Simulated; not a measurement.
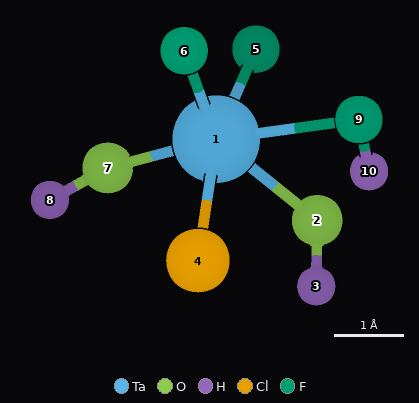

The starting structure (ball-and-stick view, seen at a tilt; atoms are numbered from 1 in the order of the input). Sticks mark near contacts.

## Run report: TaH3ClO2F3, molecular dynamics (part 1 of 5)

The run: molecular dynamics of TaH3ClO2F3. Method and program: RKS BLYP-D4/def2-SVP.

It belongs to a series of runs on one base structure; here: dynamics from the highest image of the converged band. Figures and captions count atoms from 1; the log counts them from 0 in places.

### Input file
```yaml
crystal:
  periodic: [false, false, false]
  atoms:
    - { symbol: Ta, position_ang: [-0.057978, 0.164272, 0.212495] }
    - { symbol: O, position_ang: [1.976051, -0.192136, 0.351511] }
    - { symbol: H, position_ang: [2.321777, -0.680011, 1.12483] }
    - { symbol: Cl, position_ang: [-0.087745, -0.133539, 2.592797] }
    - { symbol: F, position_ang: [0.302601, 0.565099, -1.61104] }
    - { symbol: F, position_ang: [-1.472018, 1.41311, 0.307322] }
    - { symbol: O, position_ang: [-0.858385, -1.496311, -0.118895] }
    - { symbol: H, position_ang: [-1.317474, -2.309074, 0.147589] }
    - { symbol: F, position_ang: [1.242243, 1.979913, 0.558533] }
    - { symbol: H, position_ang: [1.959427, 1.189878, 0.521356] }
basis:
  gaussian: { orbitals: def2-SVP }
hamiltonian:
  xc: blyp
  dispersion: d4
md:
  timestep: 0.5
  n_steps: 200
  ensemble: nve
  temperature: 100.0
  initial_velocities: maxwell_boltzmann
  seed: 11723
```

Hardware: 4 threads of Arm Neoverse V2, 24 GiB of memory available, shared host.

Run as:
```bash
dft run input.yaml --threads 4 --pin off --max-ram 5120MiB --backend cpu --events-out ev --progress --plain --runs-dir out
```

### The program's output
```
Engine: dft, aarch64-unknown-linux-gnu
Functional definition: BLYP
  parameter beta = 0.0042
  parameter a = 0.04918
  parameter b = 0.132
  parameter c = 0.2533
  parameter d = 0.349
  exchange = b88_x(beta = beta)
  correlation = lyp_c(a = a, b = b, c = c, d = d)
1403 factors; their error is unknown
mean field evaluation 1: about -26344.4584 eV, gradient 1.0e2 eV
mean field evaluation 2: about -26087.8580 eV, gradient 3.3e2 eV
mean field evaluation 4: about -26359.2564 eV, gradient 3.7e1 eV
mean field evaluation 8: about -26361.5686 eV, gradient 5.0e-1 eV
mean field evaluation 16: about -26361.4916 eV, gradient 4.3e-3 eV
mean field -26361.49159729 eV, -968.7669477396 hartree, gradient 3.4e-5 eV, S^2 0.000000; 0 other end points of the search recorded, 0 dependent functions left out
the calculation of the forces begins
reference -26361.49202431 eV, -968.7669634322 hartree; 38, 38 occupied and 97, 97 virtual orbitals, 1403 factors
md step     0: t =     0.00 fs  T =   100.0 K  F+E_penalty+E_count = -26361.96183973 eV  E_kin = 0.103408 eV  conserved = -26361.85843173 eV  (34 SCF iters)
these checks for a lower state are left out or cut short: starts, cluster_reference, orbital_swaps, neighbouring_geometries, increment
1403 factors; their error is unknown
mean field -26361.49147007 eV, -968.7669430643 hartree, gradient 2.3e-5 eV, S^2 0.000000; 0 other end points of the search recorded, 0 dependent functions left out
the calculation of the forces begins
reference -26361.49189715 eV, -968.7669587592 hartree; 38, 38 occupied and 97, 97 virtual orbitals, 1403 factors
md step     1: t =     0.50 fs  T =    99.7 K  F+E_penalty+E_count = -26361.96153593 eV  E_kin = 0.103105 eV  conserved = -26361.85843099 eV  (31 SCF iters, 3 dispersion substeps)
[... from here on the SCF iterations and repeated set-up lines of each step are left out, up to the last step ...]
md step     2: t =     1.00 fs  T =    98.8 K  F+E_penalty+E_count = -26361.96059171 eV  E_kin = 0.102165 eV  conserved = -26361.85842635 eV  (32 SCF iters, 3 dispersion substeps)
md step     3: t =     1.50 fs  T =    97.3 K  F+E_penalty+E_count = -26361.95908457 eV  E_kin = 0.100666 eV  conserved = -26361.85841877 eV  (32 SCF iters, 3 dispersion substeps)
md step     4: t =     2.00 fs  T =    95.5 K  F+E_penalty+E_count = -26361.95713759 eV  E_kin = 0.098728 eV  conserved = -26361.85840995 eV  (32 SCF iters, 3 dispersion substeps)
md step     5: t =     2.50 fs  T =    93.3 K  F+E_penalty+E_count = -26361.95489230 eV  E_kin = 0.096491 eV  conserved = -26361.85840171 eV  (33 SCF iters, 3 dispersion substeps)
md step     6: t =     3.00 fs  T =    91.0 K  F+E_penalty+E_count = -26361.95247983 eV  E_kin = 0.094084 eV  conserved = -26361.85839538 eV  (33 SCF iters, 3 dispersion substeps)
md step     7: t =     3.50 fs  T =    88.6 K  F+E_penalty+E_count = -26361.95000009 eV  E_kin = 0.091609 eV  conserved = -26361.85839136 eV  (32 SCF iters, 3 dispersion substeps)
md step     8: t =     4.00 fs  T =    86.2 K  F+E_penalty+E_count = -26361.94751533 eV  E_kin = 0.089126 eV  conserved = -26361.85838917 eV  (32 SCF iters, 3 dispersion substeps)
md step     9: t =     4.50 fs  T =    83.8 K  F+E_penalty+E_count = -26361.94505790 eV  E_kin = 0.086670 eV  conserved = -26361.85838774 eV  (33 SCF iters, 3 dispersion substeps)
md step    10: t =     5.00 fs  T =    81.5 K  F+E_penalty+E_count = -26361.94264707 eV  E_kin = 0.084261 eV  conserved = -26361.85838605 eV  (33 SCF iters, 3 dispersion substeps)
md step    11: t =     5.50 fs  T =    79.2 K  F+E_penalty+E_count = -26361.94030549 eV  E_kin = 0.081922 eV  conserved = -26361.85838360 eV  (33 SCF iters, 3 dispersion substeps)
md step    12: t =     6.00 fs  T =    77.1 K  F+E_penalty+E_count = -26361.93806741 eV  E_kin = 0.079687 eV  conserved = -26361.85838069 eV  (34 SCF iters, 3 dispersion substeps)
md step    13: t =     6.50 fs  T =    75.0 K  F+E_penalty+E_count = -26361.93597441 eV  E_kin = 0.077596 eV  conserved = -26361.85837824 eV  (33 SCF iters, 3 dispersion substeps)
md step    14: t =     7.00 fs  T =    73.2 K  F+E_penalty+E_count = -26361.93406140 eV  E_kin = 0.075684 eV  conserved = -26361.85837732 eV  (33 SCF iters, 3 dispersion substeps)
md step    15: t =     7.50 fs  T =    71.5 K  F+E_penalty+E_count = -26361.93234051 eV  E_kin = 0.073962 eV  conserved = -26361.85837853 eV  (33 SCF iters, 3 dispersion substeps)
md step    16: t =     8.00 fs  T =    70.0 K  F+E_penalty+E_count = -26361.93079240 eV  E_kin = 0.072411 eV  conserved = -26361.85838165 eV  (33 SCF iters, 3 dispersion substeps)
md step    17: t =     8.50 fs  T =    68.6 K  F+E_penalty+E_count = -26361.92937049 eV  E_kin = 0.070985 eV  conserved = -26361.85838539 eV  (33 SCF iters, 3 dispersion substeps)
md step    18: t =     9.00 fs  T =    67.3 K  F+E_penalty+E_count = -26361.92801809 eV  E_kin = 0.069630 eV  conserved = -26361.85838846 eV  (33 SCF iters, 3 dispersion substeps)
md step    19: t =     9.50 fs  T =    66.0 K  F+E_penalty+E_count = -26361.92668947 eV  E_kin = 0.068300 eV  conserved = -26361.85838978 eV  (33 SCF iters, 3 dispersion substeps)
md step    20: t =    10.00 fs  T =    64.8 K  F+E_penalty+E_count = -26361.92536598 eV  E_kin = 0.066977 eV  conserved = -26361.85838911 eV  (35 SCF iters, 3 dispersion substeps)
md step    21: t =    10.50 fs  T =    63.5 K  F+E_penalty+E_count = -26361.92405976 eV  E_kin = 0.065673 eV  conserved = -26361.85838711 eV  (33 SCF iters, 3 dispersion substeps)
md step    22: t =    11.00 fs  T =    62.3 K  F+E_penalty+E_count = -26361.92280343 eV  E_kin = 0.064418 eV  conserved = -26361.85838496 eV  (33 SCF iters, 3 dispersion substeps)
md step    23: t =    11.50 fs  T =    61.2 K  F+E_penalty+E_count = -26361.92163137 eV  E_kin = 0.063247 eV  conserved = -26361.85838393 eV  (32 SCF iters, 3 dispersion substeps)
md step    24: t =    12.00 fs  T =    60.1 K  F+E_penalty+E_count = -26361.92056047 eV  E_kin = 0.062176 eV  conserved = -26361.85838464 eV  (33 SCF iters, 3 dispersion substeps)
md step    25: t =    12.50 fs  T =    59.2 K  F+E_penalty+E_count = -26361.91957946 eV  E_kin = 0.061192 eV  conserved = -26361.85838704 eV  (33 SCF iters, 3 dispersion substeps)
md step    26: t =    13.00 fs  T =    58.3 K  F+E_penalty+E_count = -26361.91865003 eV  E_kin = 0.060260 eV  conserved = -26361.85839035 eV  (34 SCF iters, 3 dispersion substeps)
md step    27: t =    13.50 fs  T =    57.4 K  F+E_penalty+E_count = -26361.91771930 eV  E_kin = 0.059326 eV  conserved = -26361.85839356 eV  (34 SCF iters, 3 dispersion substeps)
md step    28: t =    14.00 fs  T =    56.4 K  F+E_penalty+E_count = -26361.91673684 eV  E_kin = 0.058341 eV  conserved = -26361.85839553 eV  (33 SCF iters, 3 dispersion substeps)
md step    29: t =    14.50 fs  T =    55.4 K  F+E_penalty+E_count = -26361.91566984 eV  E_kin = 0.057274 eV  conserved = -26361.85839605 eV  (34 SCF iters, 3 dispersion substeps)
md step    30: t =    15.00 fs  T =    54.3 K  F+E_penalty+E_count = -26361.91450813 eV  E_kin = 0.056113 eV  conserved = -26361.85839549 eV  (34 SCF iters, 3 dispersion substeps)
md step    31: t =    15.50 fs  T =    53.1 K  F+E_penalty+E_count = -26361.91325856 eV  E_kin = 0.054864 eV  conserved = -26361.85839466 eV  (34 SCF iters, 3 dispersion substeps)
md step    32: t =    16.00 fs  T =    51.8 K  F+E_penalty+E_count = -26361.91193243 eV  E_kin = 0.053538 eV  conserved = -26361.85839441 eV  (34 SCF iters, 3 dispersion substeps)
md step    33: t =    16.50 fs  T =    50.4 K  F+E_penalty+E_count = -26361.91053297 eV  E_kin = 0.052138 eV  conserved = -26361.85839494 eV  (34 SCF iters, 3 dispersion substeps)
md step    34: t =    17.00 fs  T =    49.0 K  F+E_penalty+E_count = -26361.90905179 eV  E_kin = 0.050656 eV  conserved = -26361.85839576 eV  (34 SCF iters, 3 dispersion substeps)
md step    35: t =    17.50 fs  T =    47.5 K  F+E_penalty+E_count = -26361.90747667 eV  E_kin = 0.049081 eV  conserved = -26361.85839577 eV  (34 SCF iters, 3 dispersion substeps)
md step    36: t =    18.00 fs  T =    45.9 K  F+E_penalty+E_count = -26361.90580840 eV  E_kin = 0.047415 eV  conserved = -26361.85839390 eV  (34 SCF iters, 3 dispersion substeps)
md step    37: t =    18.50 fs  T =    44.2 K  F+E_penalty+E_count = -26361.90407798 eV  E_kin = 0.045688 eV  conserved = -26361.85838952 eV  (33 SCF iters, 3 dispersion substeps)
md step    38: t =    19.00 fs  T =    42.5 K  F+E_penalty+E_count = -26361.90235519 eV  E_kin = 0.043972 eV  conserved = -26361.85838305 eV  (34 SCF iters, 3 dispersion substeps)
md step    39: t =    19.50 fs  T =    41.0 K  F+E_penalty+E_count = -26361.90074253 eV  E_kin = 0.042367 eV  conserved = -26361.85837572 eV  (34 SCF iters, 3 dispersion substeps)
md step    40: t =    20.00 fs  T =    39.6 K  F+E_penalty+E_count = -26361.89935555 eV  E_kin = 0.040986 eV  conserved = -26361.85836926 eV  (34 SCF iters, 3 dispersion substeps)
md step    41: t =    20.50 fs  T =    38.6 K  F+E_penalty+E_count = -26361.89829633 eV  E_kin = 0.039931 eV  conserved = -26361.85836516 eV  (35 SCF iters, 3 dispersion substeps)
md step    42: t =    21.00 fs  T =    38.0 K  F+E_penalty+E_count = -26361.89762983 eV  E_kin = 0.039266 eV  conserved = -26361.85836421 eV  (33 SCF iters, 3 dispersion substeps)
md step    43: t =    21.50 fs  T =    37.7 K  F+E_penalty+E_count = -26361.89737145 eV  E_kin = 0.039005 eV  conserved = -26361.85836625 eV  (34 SCF iters, 3 dispersion substeps)
md step    44: t =    22.00 fs  T =    37.8 K  F+E_penalty+E_count = -26361.89748952 eV  E_kin = 0.039119 eV  conserved = -26361.85837029 eV  (34 SCF iters, 3 dispersion substeps)
md step    45: t =    22.50 fs  T =    38.2 K  F+E_penalty+E_count = -26361.89792053 eV  E_kin = 0.039546 eV  conserved = -26361.85837496 eV  (34 SCF iters, 3 dispersion substeps)
md step    46: t =    23.00 fs  T =    38.9 K  F+E_penalty+E_count = -26361.89859029 eV  E_kin = 0.040211 eV  conserved = -26361.85837908 eV  (33 SCF iters, 3 dispersion substeps)
md step    47: t =    23.50 fs  T =    39.7 K  F+E_penalty+E_count = -26361.89943233 eV  E_kin = 0.041050 eV  conserved = -26361.85838209 eV  (33 SCF iters, 3 dispersion substeps)
md step    48: t =    24.00 fs  T =    40.6 K  F+E_penalty+E_count = -26361.90039677 eV  E_kin = 0.042013 eV  conserved = -26361.85838419 eV  (34 SCF iters, 3 dispersion substeps)
md step    49: t =    24.50 fs  T =    41.6 K  F+E_penalty+E_count = -26361.90144752 eV  E_kin = 0.043061 eV  conserved = -26361.85838606 eV  (34 SCF iters, 3 dispersion substeps)
md step    50: t =    25.00 fs  T =    42.7 K  F+E_penalty+E_count = -26361.90255161 eV  E_kin = 0.044163 eV  conserved = -26361.85838856 eV  (34 SCF iters, 3 dispersion substeps)
md step    51: t =    25.50 fs  T =    43.8 K  F+E_penalty+E_count = -26361.90366711 eV  E_kin = 0.045275 eV  conserved = -26361.85839194 eV  (34 SCF iters, 3 dispersion substeps)
md step    52: t =    26.00 fs  T =    44.8 K  F+E_penalty+E_count = -26361.90473797 eV  E_kin = 0.046342 eV  conserved = -26361.85839588 eV  (34 SCF iters, 3 dispersion substeps)
md step    53: t =    26.50 fs  T =    45.7 K  F+E_penalty+E_count = -26361.90569866 eV  E_kin = 0.047299 eV  conserved = -26361.85839979 eV  (34 SCF iters, 3 dispersion substeps)
md step    54: t =    27.00 fs  T =    46.5 K  F+E_penalty+E_count = -26361.90648616 eV  E_kin = 0.048084 eV  conserved = -26361.85840265 eV  (32 SCF iters, 3 dispersion substeps)
md step    55: t =    27.50 fs  T =    47.0 K  F+E_penalty+E_count = -26361.90705439 eV  E_kin = 0.048651 eV  conserved = -26361.85840387 eV  (33 SCF iters, 3 dispersion substeps)
md step    56: t =    28.00 fs  T =    47.4 K  F+E_penalty+E_count = -26361.90738274 eV  E_kin = 0.048979 eV  conserved = -26361.85840361 eV  (33 SCF iters, 3 dispersion substeps)
md step    57: t =    28.50 fs  T =    47.5 K  F+E_penalty+E_count = -26361.90747466 eV  E_kin = 0.049072 eV  conserved = -26361.85840247 eV  (32 SCF iters, 3 dispersion substeps)
md step    58: t =    29.00 fs  T =    47.3 K  F+E_penalty+E_count = -26361.90734775 eV  E_kin = 0.048946 eV  conserved = -26361.85840133 eV  (33 SCF iters, 3 dispersion substeps)
md step    59: t =    29.50 fs  T =    47.0 K  F+E_penalty+E_count = -26361.90702005 eV  E_kin = 0.048619 eV  conserved = -26361.85840085 eV  (32 SCF iters, 3 dispersion substeps)
md step    60: t =    30.00 fs  T =    46.5 K  F+E_penalty+E_count = -26361.90649932 eV  E_kin = 0.048098 eV  conserved = -26361.85840122 eV  (33 SCF iters, 3 dispersion substeps)
md step    61: t =    30.50 fs  T =    45.8 K  F+E_penalty+E_count = -26361.90578038 eV  E_kin = 0.047378 eV  conserved = -26361.85840198 eV  (33 SCF iters, 3 dispersion substeps)
md step    62: t =    31.00 fs  T =    44.9 K  F+E_penalty+E_count = -26361.90485177 eV  E_kin = 0.046449 eV  conserved = -26361.85840228 eV  (33 SCF iters, 3 dispersion substeps)
md step    63: t =    31.50 fs  T =    43.8 K  F+E_penalty+E_count = -26361.90370886 eV  E_kin = 0.045308 eV  conserved = -26361.85840125 eV  (36 SCF iters, 3 dispersion substeps)
md step    64: t =    32.00 fs  T =    42.5 K  F+E_penalty+E_count = -26361.90236747 eV  E_kin = 0.043969 eV  conserved = -26361.85839840 eV  (33 SCF iters, 3 dispersion substeps)
md step    65: t =    32.50 fs  T =    41.1 K  F+E_penalty+E_count = -26361.90087197 eV  E_kin = 0.042478 eV  conserved = -26361.85839380 eV  (33 SCF iters, 3 dispersion substeps)
md step    66: t =    33.00 fs  T =    39.6 K  F+E_penalty+E_count = -26361.89929348 eV  E_kin = 0.040906 eV  conserved = -26361.85838771 eV  (33 SCF iters, 3 dispersion substeps)
md step    67: t =    33.50 fs  T =    38.0 K  F+E_penalty+E_count = -26361.89772085 eV  E_kin = 0.039339 eV  conserved = -26361.85838205 eV  (34 SCF iters, 3 dispersion substeps)
md step    68: t =    34.00 fs  T =    36.6 K  F+E_penalty+E_count = -26361.89624189 eV  E_kin = 0.037864 eV  conserved = -26361.85837741 eV  (33 SCF iters, 3 dispersion substeps)
md step    69: t =    34.50 fs  T =    35.4 K  F+E_penalty+E_count = -26361.89492991 eV  E_kin = 0.036556 eV  conserved = -26361.85837427 eV  (34 SCF iters, 3 dispersion substeps)
md step    70: t =    35.00 fs  T =    34.3 K  F+E_penalty+E_count = -26361.89383557 eV  E_kin = 0.035463 eV  conserved = -26361.85837252 eV  (34 SCF iters, 3 dispersion substeps)
md step    71: t =    35.50 fs  T =    33.5 K  F+E_penalty+E_count = -26361.89298864 eV  E_kin = 0.034617 eV  conserved = -26361.85837154 eV  (34 SCF iters, 3 dispersion substeps)
md step    72: t =    36.00 fs  T =    32.9 K  F+E_penalty+E_count = -26361.89240710 eV  E_kin = 0.034036 eV  conserved = -26361.85837070 eV  (33 SCF iters, 3 dispersion substeps)
md step    73: t =    36.50 fs  T =    32.6 K  F+E_penalty+E_count = -26361.89210737 eV  E_kin = 0.033738 eV  conserved = -26361.85836960 eV  (33 SCF iters, 3 dispersion substeps)
md step    74: t =    37.00 fs  T =    32.6 K  F+E_penalty+E_count = -26361.89210993 eV  E_kin = 0.033742 eV  conserved = -26361.85836841 eV  (34 SCF iters, 3 dispersion substeps)
md step    75: t =    37.50 fs  T =    32.9 K  F+E_penalty+E_count = -26361.89243651 eV  E_kin = 0.034069 eV  conserved = -26361.85836771 eV  (32 SCF iters, 3 dispersion substeps)
md step    76: t =    38.00 fs  T =    33.6 K  F+E_penalty+E_count = -26361.89310041 eV  E_kin = 0.034732 eV  conserved = -26361.85836828 eV  (33 SCF iters, 3 dispersion substeps)
md step    77: t =    38.50 fs  T =    34.5 K  F+E_penalty+E_count = -26361.89409436 eV  E_kin = 0.035724 eV  conserved = -26361.85837064 eV  (33 SCF iters, 3 dispersion substeps)
md step    78: t =    39.00 fs  T =    35.8 K  F+E_penalty+E_count = -26361.89538209 eV  E_kin = 0.037007 eV  conserved = -26361.85837482 eV  (32 SCF iters, 3 dispersion substeps)
md step    79: t =    39.50 fs  T =    37.2 K  F+E_penalty+E_count = -26361.89689744 eV  E_kin = 0.038517 eV  conserved = -26361.85838023 eV  (33 SCF iters, 3 dispersion substeps)
md step    80: t =    40.00 fs  T =    38.8 K  F+E_penalty+E_count = -26361.89855265 eV  E_kin = 0.040166 eV  conserved = -26361.85838615 eV  (32 SCF iters, 3 dispersion substeps)
md step    81: t =    40.50 fs  T =    40.5 K  F+E_penalty+E_count = -26361.90025189 eV  E_kin = 0.041860 eV  conserved = -26361.85839156 eV  (32 SCF iters, 3 dispersion substeps)
md step    82: t =    41.00 fs  T =    42.1 K  F+E_penalty+E_count = -26361.90190720 eV  E_kin = 0.043512 eV  conserved = -26361.85839567 eV  (32 SCF iters, 3 dispersion substeps)
md step    83: t =    41.50 fs  T =    43.6 K  F+E_penalty+E_count = -26361.90345050 eV  E_kin = 0.045052 eV  conserved = -26361.85839809 eV  (32 SCF iters, 3 dispersion substeps)
md step    84: t =    42.00 fs  T =    44.9 K  F+E_penalty+E_count = -26361.90483940 eV  E_kin = 0.046440 eV  conserved = -26361.85839918 eV  (33 SCF iters, 3 dispersion substeps)
md step    85: t =    42.50 fs  T =    46.1 K  F+E_penalty+E_count = -26361.90605458 eV  E_kin = 0.047655 eV  conserved = -26361.85839932 eV  (35 SCF iters, 3 dispersion substeps)
md step    86: t =    43.00 fs  T =    47.1 K  F+E_penalty+E_count = -26361.90709334 eV  E_kin = 0.048694 eV  conserved = -26361.85839899 eV  (33 SCF iters, 3 dispersion substeps)
md step    87: t =    43.50 fs  T =    47.9 K  F+E_penalty+E_count = -26361.90796204 eV  E_kin = 0.049564 eV  conserved = -26361.85839845 eV  (33 SCF iters, 3 dispersion substeps)
md step    88: t =    44.00 fs  T =    48.6 K  F+E_penalty+E_count = -26361.90867237 eV  E_kin = 0.050275 eV  conserved = -26361.85839755 eV  (32 SCF iters, 3 dispersion substeps)
md step    89: t =    44.50 fs  T =    49.2 K  F+E_penalty+E_count = -26361.90924320 eV  E_kin = 0.050847 eV  conserved = -26361.85839588 eV  (33 SCF iters, 3 dispersion substeps)
md step    90: t =    45.00 fs  T =    49.6 K  F+E_penalty+E_count = -26361.90970658 eV  E_kin = 0.051314 eV  conserved = -26361.85839297 eV  (32 SCF iters, 3 dispersion substeps)
md step    91: t =    45.50 fs  T =    50.0 K  F+E_penalty+E_count = -26361.91011410 eV  E_kin = 0.051725 eV  conserved = -26361.85838866 eV  (32 SCF iters, 3 dispersion substeps)
md step    92: t =    46.00 fs  T =    50.4 K  F+E_penalty+E_count = -26361.91053890 eV  E_kin = 0.052156 eV  conserved = -26361.85838323 eV  (32 SCF iters, 3 dispersion substeps)
md step    93: t =    46.50 fs  T =    51.0 K  F+E_penalty+E_count = -26361.91107112 eV  E_kin = 0.052694 eV  conserved = -26361.85837728 eV  (33 SCF iters, 3 dispersion substeps)
md step    94: t =    47.00 fs  T =    51.7 K  F+E_penalty+E_count = -26361.91180781 eV  E_kin = 0.053436 eV  conserved = -26361.85837162 eV  (33 SCF iters, 3 dispersion substeps)
md step    95: t =    47.50 fs  T =    52.7 K  F+E_penalty+E_count = -26361.91284117 eV  E_kin = 0.054474 eV  conserved = -26361.85836751 eV  (32 SCF iters, 3 dispersion substeps)
md step    96: t =    48.00 fs  T =    54.0 K  F+E_penalty+E_count = -26361.91424581 eV  E_kin = 0.055882 eV  conserved = -26361.85836406 eV  (32 SCF iters, 3 dispersion substeps)
md step    97: t =    48.50 fs  T =    55.8 K  F+E_penalty+E_count = -26361.91607754 eV  E_kin = 0.057716 eV  conserved = -26361.85836190 eV  (32 SCF iters, 3 dispersion substeps)
md step    98: t =    49.00 fs  T =    58.0 K  F+E_penalty+E_count = -26361.91837165 eV  E_kin = 0.060011 eV  conserved = -26361.85836042 eV  (32 SCF iters, 3 dispersion substeps)
md step    99: t =    49.50 fs  T =    60.7 K  F+E_penalty+E_count = -26361.92115053 eV  E_kin = 0.062791 eV  conserved = -26361.85835931 eV  (33 SCF iters, 3 dispersion substeps)
md step   100: t =    50.00 fs  T =    63.9 K  F+E_penalty+E_count = -26361.92443115 eV  E_kin = 0.066073 eV  conserved = -26361.85835798 eV  (33 SCF iters, 3 dispersion substeps)
md step   101: t =    50.50 fs  T =    67.6 K  F+E_penalty+E_count = -26361.92823285 eV  E_kin = 0.069876 eV  conserved = -26361.85835643 eV  (32 SCF iters, 3 dispersion substeps)
md step   102: t =    51.00 fs  T =    71.8 K  F+E_penalty+E_count = -26361.93257988 eV  E_kin = 0.074225 eV  conserved = -26361.85835471 eV  (33 SCF iters, 3 dispersion substeps)
md step   103: t =    51.50 fs  T =    76.5 K  F+E_penalty+E_count = -26361.93749990 eV  E_kin = 0.079147 eV  conserved = -26361.85835322 eV  (33 SCF iters, 3 dispersion substeps)
```

Timing: the BLYP-D4/def2-SVP dynamics run behind this (10 atoms in its input) took 5.5 min (wall time) on 4 threads of Arm Neoverse V2. The machine was shared with other jobs. The program was a development build.
